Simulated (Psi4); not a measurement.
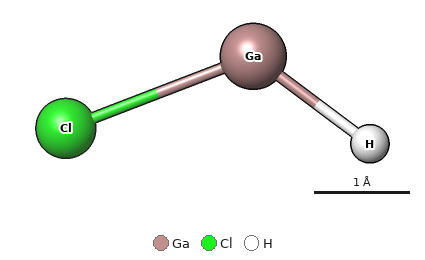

Figure 1. The input geometry (ball-and-stick view, seen at a tilt). Sticks mark near contacts. Bond lengths as drawn: Cl–Ga 2.14 Å and Ga–H 1.54 Å.

Geometry relaxation of GaHCl (part 1 of 4)

GaHCl, multiplicity 2, computed with PBE0/def2-SVP, UKS, dispersion D4 (Psi4 1.11).

## Log
```
gradient() will perform analytic gradient computation.

   => Loading Basis Set <=

    Name: DEF2-SVP
    Role: ORBITAL
    Keyword: BASIS

   => PBE0-D4(BJ,EEQ)ATM: Empirical Dispersion <=

        a1 =       0.400856
        a2 =       5.029288
       alp =      16.000000
        s6 =       1.000000
        s8 =       1.200655
        s9 =       1.000000
        ga =       3.000000
        gc =       2.000000
        wf =       6.000000

         ---------------------------------------------------------
                                   SCF
                              UKS Reference
                        1 Threads,   1525 MiB Core
         ---------------------------------------------------------

  ==> Geometry <==

    Molecular point group: c1
    Full point group: Cs

    Geometry (in Angstrom), charge = 0, multiplicity = 2:

       Center              X                  Y                   Z               Mass
    ------------   -----------------  -----------------  -----------------  -----------------
         GA          -0.194970252848     0.679750265929     0.000000000000    68.925573500000
         CL           0.359906210766    -1.392170343102    -0.000000000000    34.968852682000
         H            0.846306850974     1.816210812123    -0.000000000000     1.007825032230

  Running in c1 symmetry.

  Rotational constants: A =     10.22440  B =      0.15442  C =      0.15212 [cm^-1]
  Rotational constants: A = 306519.88435  B =   4629.30767  C =   4560.43238 [MHz]
  Nuclear repulsion =  143.431369625315909

  Charge       = 0
  Multiplicity = 2
  Electrons    = 49
  Nalpha       = 25
  Nbeta        = 24

  ==> Algorithm <==

  SCF Algorithm Type is DF.
  DIIS enabled.
  MOM disabled.
  Fractional occupation disabled.
  Guess Type is SAD.
  Energy threshold   = 1.00e-08
  Density threshold  = 1.00e-08
  Integral threshold = 1.00e-12

  ==> Primary Basis <==

  Basis Set: DEF2-SVP
    Blend: DEF2-SVP
    Number of shells: 23
    Number of basis functions: 55
    Number of Cartesian functions: 59
    Spherical Harmonics?: true
    Max angular momentum: 2

  ==> DFT Potential <==

   => LibXC <=

    Version 7.1.2

   => Composite Functional: PBE0-D4BJEEQATM <=

    PBE0-d4bjeeqatm Hyb-GGA Exchange-Correlation Functional

    Deriv               =              1
    GGA                 =           TRUE
    Meta                =          FALSE

    Exchange Hybrid     =           TRUE
    MP2 Hybrid          =          FALSE

   => Exchange Functionals <=

    0.7500   Perdew, Burke & Ernzerhof

   => Exact (HF) Exchange <=

    0.2500               HF

   => Correlation Functionals <=

    1.0000   Perdew, Burke & Ernzerhof

   => LibXC Density Thresholds  <==

    XC_HYB_GGA_XC_PBEH:  1.00E-15

   => Molecular Quadrature <=

    Radial Scheme          =       TREUTLER
    Pruning Scheme         =           NONE
    Nuclear Scheme         =       TREUTLER

    Blocking Scheme        =         OCTREE
    BS radius alpha        =              1
    Pruning alpha          =              1
    Radial Points          =             75
    Spherical Points       =            302
    Total Points           =          64563
    Total Blocks           =            559
    Max Points             =            256
    Max Functions          =             54
    Weights Tolerance      =       1.00E-15

   => Loading Basis Set <=

    Name: (DEF2-SVP AUX)
    Role: JKFIT
    Keyword: DF_BASIS_SCF

  ==> Integral Setup <==

  DFHelper Memory: AOs need 0.011 GiB; user supplied 1.037 GiB.
  SCF_SUBTYPE=INCORE selected. In-core MEM_DF algorithm will be used.
  Using in-core AOs.

  ==> MemDFJK: Density-Fitted J/K Matrices <==

    J tasked:                   Yes
    K tasked:                   Yes
    wK tasked:                   No
    Memory [MiB]:              1062
    Algorithm:                 Core
    Schwarz Cutoff:           1E-12
    Mask sparsity (%):       2.1157
    Fitting Condition:        1E-10

   => Auxiliary Basis Set <=

  Basis Set: (DEF2-SVP AUX)
    Blend: DEF2-UNIVERSAL-JKFIT
    Number of shells: 104
    Number of basis functions: 412
    Number of Cartesian functions: 546
    Spherical Harmonics?: true
    Max angular momentum: 5

  Cached 100.0% of DFT collocation blocks in 0.080 [GiB].

  Minimum eigenvalue in the overlap matrix is 2.9763352080E-02.
  Reciprocal condition number of the overlap matrix is 8.9713587362E-03.
    Using symmetric orthogonalization.

  ==> Pre-Iterations <==

  SCF Guess: Superposition of Atomic Densities via on-the-fly atomic UHF (no occupation information).

   -------------------------
    Irrep   Nso     Nmo
   -------------------------
     A         55      55
   -------------------------
    Total      55      55
   -------------------------

  ==> Iterations <==

                           Total Energy        Delta E     RMS |[F,P]|

   @DF-UKS iter SAD: -2381.33606188357271   -2.38134e+03   0.00000e+00
   @DF-UKS iter   1: -2382.96230298658747   -1.62624e+00   4.58036e-02 ADIIS/DIIS
   @DF-UKS iter   2: -2348.82370902700268    3.41386e+01   1.70273e-01 ADIIS
   @DF-UKS iter   3: -2383.48094804055518   -3.46572e+01   4.82980e-02 ADIIS/DIIS
   @DF-UKS iter   4: -2384.85949863512951   -1.37855e+00   1.73111e-03 ADIIS/DIIS
   @DF-UKS iter   5: -2384.86425491682030   -4.75628e-03   8.92935e-04 ADIIS/DIIS
   @DF-UKS iter   6: -2384.86596385538951   -1.70894e-03   2.72398e-04 ADIIS/DIIS
   @DF-UKS iter   7: -2384.86609697424228   -1.33119e-04   4.36260e-05 DIIS
   @DF-UKS iter   8: -2384.86610260587668   -5.63163e-06   1.70214e-05 DIIS
   @DF-UKS iter   9: -2384.86610349542389   -8.89547e-07   2.68856e-06 DIIS
   @DF-UKS iter  10: -2384.86610351783565   -2.24118e-08   7.25565e-07 DIIS
   @DF-UKS iter  11: -2384.86610351930267   -1.46701e-09   1.52095e-07 DIIS
   @DF-UKS iter  12: -2384.86610351939953   -9.68612e-11   3.05358e-08 DIIS
   @DF-UKS iter  13: -2384.86610351940226   -2.72848e-12   1.04988e-08 DIIS
   @DF-UKS iter  14: -2384.86610351940317   -9.09495e-13   2.80948e-09 DIIS
  Energy and wave function converged.

  ==> Post-Iterations <==

   Electrons on quadrature grid:
      Nalpha   =   24.9999967730 ; deviation = -3.227e-06
      Nbeta    =   23.9999976007 ; deviation = -2.399e-06
      Ntotal   =   48.9999943736 ; deviation = -5.626e-06

   @Spin Contamination Metric:   3.380558025E-03
   @S^2 Expected:                7.500000000E-01
   @S^2 Observed:                7.533805580E-01
   @S   Expected:                5.000000000E-01
   @S   Observed:                5.000000000E-01

    Orbital Energies [Eh]
    ---------------------

    Alpha Occupied:

       1A   -372.895292     2A   -101.665001     3A    -46.063363
       4A    -40.789643     5A    -40.787887     6A    -40.786805
       7A     -9.516619     8A     -7.255181     9A     -7.250033
      10A     -7.249486    11A     -5.590069    12A     -3.862403
      13A     -3.857094    14A     -3.853686    15A     -0.895915
      16A     -0.886037    17A     -0.885208    18A     -0.883105
      19A     -0.881703    20A     -0.812916    21A     -0.472148
      22A     -0.375274    23A     -0.336804    24A     -0.334943
      25A     -0.219030

    Alpha Virtual:

      26A     -0.070455    27A      0.019234    28A      0.088496
      29A      0.096562    30A      0.237935    31A      0.260479
      32A      0.260703    33A      0.329392    34A      0.335444
      35A      0.349400    36A      0.429884    37A      0.460967
      38A      0.646609    39A      0.707940    40A      0.801345
      41A      0.807796    42A      0.837437    43A      0.861988
      44A      0.911698    45A      0.998148    46A      1.020032
      47A      1.271048    48A      1.545882    49A      1.590969
      50A      1.762755    51A      2.020807    52A      2.036881
      53A      2.055296    54A      2.130816    55A      2.425108

    Beta Occupied:

       1A   -372.894109     2A   -101.664117     3A    -46.062720
       4A    -40.789420     5A    -40.787012     6A    -40.785852
       7A     -9.515735     8A     -7.253098     9A     -7.249630
      10A     -7.248140    11A     -5.587828    12A     -3.860695
      13A     -3.854772    14A     -3.851975    15A     -0.893407
      16A     -0.883501    17A     -0.881436    18A     -0.880541
      19A     -0.877977    20A     -0.807428    21A     -0.451225
      22A     -0.355254    23A     -0.335207    24A     -0.327586

    Beta Virtual:

      25A     -0.101200    26A     -0.051580    27A      0.031827
      28A      0.106480    29A      0.114886    30A      0.259281
      31A      0.272991    32A      0.281685    33A      0.347957
      34A      0.370974    35A      0.373420    36A      0.449590
      37A      0.477426    38A      0.652140    39A      0.729725
      40A      0.804800    41A      0.810385    42A      0.842350
      43A      0.874732    44A      0.919442    45A      1.000441
      46A      1.031826    47A      1.277065    48A      1.575110
      49A      1.621197    50A      1.783655    51A      2.034874
      52A      2.052911    53A      2.063070    54A      2.140703
      55A      2.443997

    Final Occupation by Irrep:
              A
    DOCC [    24 ]
    SOCC [     1 ]
    NA   [    25 ]
    NB   [    24 ]

  @DF-UKS Final Energy: -2384.86610351940317

   => Energetics <=

    Nuclear Repulsion Energy =            143.4313696253159094
    One-Electron Energy =               -3605.4072940617384120
    Two-Electron Energy =                1155.0652059540814207
    DFT Exchange-Correlation Energy =     -77.9539490789538831
    Empirical Dispersion Energy =          -0.0014359581075910
    VV10 Nonlocal Energy =                  0.0000000000000000
    Total Energy =                      -2384.8661035194031683

  UHF NO Occupations:
  HONO-2 :   23  A 1.9998244
  HONO-1 :   24  A 1.9987312
  HONO-0 :   25  A 1.0000000
  LUNO+0 :   26  A 0.0012688
  LUNO+1 :   27  A 0.0001756
  LUNO+2 :   28  A 0.0001561
  LUNO+3 :   29  A 0.0000527

Computation Completed

Properties will be evaluated at   0.000000,   0.000000,   0.000000 [a0]

Properties computed using the SCF density matrix

 Multipole Moments:

 ------------------------------------------------------------------------------------
     Multipole            Electronic (a.u.)      Nuclear  (a.u.)        Total (a.u.)
 ------------------------------------------------------------------------------------

 L = 1.  Multiply by 2.5417464519 to convert [e a0] to [Debye]
 Dipole X            :         -1.8668606            1.7397472           -0.1271133
 Dipole Y            :          2.0969835           -1.4710134            0.6259701
 Dipole Z            :         -0.0000000           -0.0000000           -0.0000000
 Magnitude           :                                                    0.6387459

 ------------------------------------------------------------------------------------

	total time  =          5 seconds =       0.08 minutes

         ------------------------------------------------------------
                                   SCF GRAD
         ------------------------------------------------------------

  ==> Geometry <==

    Molecular point group: c1
    Full point group: Cs

    Geometry (in Angstrom), charge = 0, multiplicity = 2:

       Center              X                  Y                   Z               Mass
    ------------   -----------------  -----------------  -----------------  -----------------
         GA          -0.194970252848     0.679750265929     0.000000000000    68.925573500000
         CL           0.359906210766    -1.392170343102    -0.000000000000    34.968852682000
         H            0.846306850974     1.816210812123    -0.000000000000     1.007825032230

  Nuclear repulsion =  143.431369625315909

  ==> Basis Set <==

  Basis Set: DEF2-SVP
    Blend: DEF2-SVP
    Number of shells: 23
    Number of basis functions: 55
    Number of Cartesian functions: 59
    Spherical Harmonics?: true
    Max angular momentum: 2

  ==> DFJKGrad: Density-Fitted SCF Gradients <==

    Gradient:                    1
    J tasked:                  Yes
    K tasked:                  Yes
    wK tasked:                  No
    Integrals threads:           1
    Memory [MiB]:             1144
    Schwarz Cutoff:          1E-12
    Fitting Condition:       1E-10

   => Auxiliary Basis Set <=

  Basis Set: (DEF2-SVP AUX)
    Blend: DEF2-UNIVERSAL-JKFIT
    Number of shells: 104
    Number of basis functions: 412
    Number of Cartesian functions: 546
    Spherical Harmonics?: true
    Max angular momentum: 5

   => Molecular Quadrature <=

    Radial Scheme          =       TREUTLER
    Pruning Scheme         =           NONE
    Nuclear Scheme         =       TREUTLER

    Blocking Scheme        =         OCTREE
    BS radius alpha        =              1
    Pruning alpha          =              1
    Radial Points          =             75
    Spherical Points       =            302
    Total Points           =          64563
    Total Blocks           =            559
    Max Points             =            256
    Max Functions          =             54
    Weights Tolerance      =       1.00E-15

  -Total Gradient:
     Atom            X                  Y                   Z
    ------   -----------------  -----------------  -----------------
       1        0.018904355674     0.002368862375    -0.000000000002
       2       -0.004892162464     0.007177245354     0.000000000001
       3       -0.014076866025    -0.009535368828     0.000000000001

	total time  =          0 seconds =       0.00 minutes

    			-----------------------------------------

    			 OPTKING 3.0: for geometry optimizations

    			        with contributions from

    			-----------------------------------------

	                            ===> Fragment 1 <==

	 Z (Atomic Numbers)          Masses                          Geom
	      31.000000            68.925573         -0.36844038  1.28454184  0.00000000
	      17.000000            34.968853          0.68012417 -2.63082067 -0.00000000
	       1.000000             1.007825          1.59928817  3.43214102 -0.00000000

	 - Coordinate -           - BOHR/RAD -       - ANG/DEG -
	 R(1,2)           =         4.053338           2.144934
	 R(1,3)           =         2.912754           1.541363
	 B(2,1,3)         =         2.138207         122.510221

	        --- Internal Coordinate Step in ANG or DEG, aJ/ANG or AJ/DEG ---
	-------------------------------------------------------------------------------
	           Coordinate      Previous         Force          Change          New
	           ----------      --------        ------          ------        ------
	               R(1,2)       2.14493        0.06743        0.01929       2.16423
	               R(1,3)       1.54136        0.13623        0.05662       1.59798
	             B(2,1,3)     122.51022       -0.00087       -4.03304     118.47718
	-------------------------------------------------------------------------------

	                                 ==> Convergence Check <==

	Measures of convergence in internal coordinates in au.

	Criteria marked as inactive (o), active & met (*), and active & unmet ( ).

	----------------------------------------------------------------------------------------------~
	   Step    Total Energy     Delta E     Max Force     RMS Force      Max Disp      RMS Disp   ~
	----------------------------------------------------------------------------------------------~
	  Convergence Criteria     1.00e-06 *    3.00e-04 *             o    1.20e-03 *             o~
	----------------------------------------------------------------------------------------------~
	     1   -2384.86610352   -2.38e+03      1.65e-02      1.25e-02 o    1.07e-01      7.69e-02 o  ~
	----------------------------------------------------------------------------------------------

Next Geometry in Ang
	Fragment 1 (Ang)

	   Ga  -0.2460755765   0.6804112784   0.0000000000
	   Cl   0.3782930722  -1.3917977508  -0.0000000000
	    H   0.8790253132   1.8151772073  -0.0000000000

    Structure for next step:
    Molecular point group: c1
    Full point group: Cs

    Geometry (in Angstrom), charge = 0, multiplicity = 2:

    GA          -0.218940583896     0.679862690611     0.000000000000
    CL           0.405428064713    -1.392346338649    -0.000000000000
    H            0.906160305753     1.814628619493    -0.000000000000

gradient() will perform analytic gradient computation.

  ==> Geometry <==

    Molecular point group: c1
    Full point group: Cs

    Geometry (in Angstrom), charge = 0, multiplicity = 2:

       Center              X                  Y                   Z               Mass
    ------------   -----------------  -----------------  -----------------  -----------------
         GA          -0.218940583896     0.679862690611     0.000000000000    68.925573500000
         CL           0.405428064713    -1.392346338649    -0.000000000000    34.968852682000
         H            0.906160305753     1.814628619493    -0.000000000000     1.007825032230

  Running in c1 symmetry.

  Rotational constants: A =      8.73785  B =      0.15198  C =      0.14938 [cm^-1]
  Rotational constants: A = 261954.04968  B =   4556.30136  C =   4478.40614 [MHz]
  Nuclear repulsion =  141.894480254888720

  Charge       = 0
  Multiplicity = 2
  Electrons    = 49
  Nalpha       = 25
  Nbeta        = 24

  ==> Algorithm <==

  SCF Algorithm Type is DF.
  DIIS enabled.
  MOM disabled.
  Fractional occupation disabled.
  Guess Type is READ.
  Energy threshold   = 1.00e-08
  Density threshold  = 1.00e-08
  Integral threshold = 1.00e-12

   => Molecular Quadrature <=

    Radial Scheme          =       TREUTLER
    Pruning Scheme         =           NONE
    Nuclear Scheme         =       TREUTLER

    Blocking Scheme        =         OCTREE
    BS radius alpha        =              1
    Pruning alpha          =              1
    Radial Points          =             75
    Spherical Points       =            302
    Total Points           =          64601
    Total Blocks           =            569
    Max Points             =            256
    Max Functions          =             54
    Weights Tolerance      =       1.00E-15

   => Loading Basis Set <=

    Name: DEF2-SVP
    Role: ORBITAL
    Keyword: BASIS

  Reading orbitals from file scr/run.default.3556.180.npy, no projection.

   => Auxiliary Basis Set <=

  Basis Set: (DEF2-SVP AUX)
    Blend: DEF2-UNIVERSAL-JKFIT
    Number of shells: 104
    Number of basis functions: 412
    Number of Cartesian functions: 546
    Spherical Harmonics?: true
    Max angular momentum: 5

  Cached 100.0% of DFT collocation blocks in 0.080 [GiB].
```

Cost: the Psi4 run behind this (3 atoms in its input) took 17 s of wall time on one thread of Intel Xeon Platinum 8488C (Sapphire Rapids). The host was shared with other jobs.
